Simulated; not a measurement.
```xyz
5
charge 0, multiplicity 2
F    -0.3741   -0.0165    1.5620
Si    0.0370   -0.0855    0.1260
S    -1.1565    1.1288   -1.2403
H     0.1246   -1.4003   -0.3719
H     1.4460    0.5462   -0.1411
```

Geometry: atoms displaced at random (about 0.09 Å) from a stationary point of PBE0-D4.

Describe the molecule in this file.

Formula FH2SSi. Its SMILES string is `F[SiH2][S]`. Among its groups: Si–H bond. It is an open-shell species. Coordination: 1 Si tetrahedral.

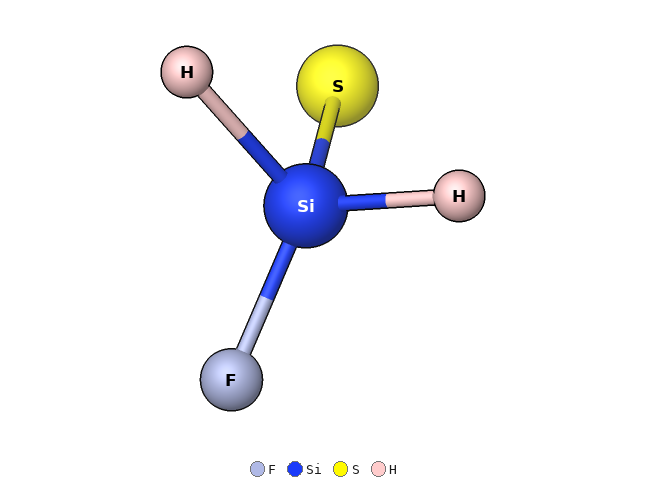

Source: calculation with the program.

Cost: the PBE-D4/def2-TZVPP run behind this (5 atoms in its input) needed 3.9 s of wall time on 4 threads (processor not recorded). The program was a development build.
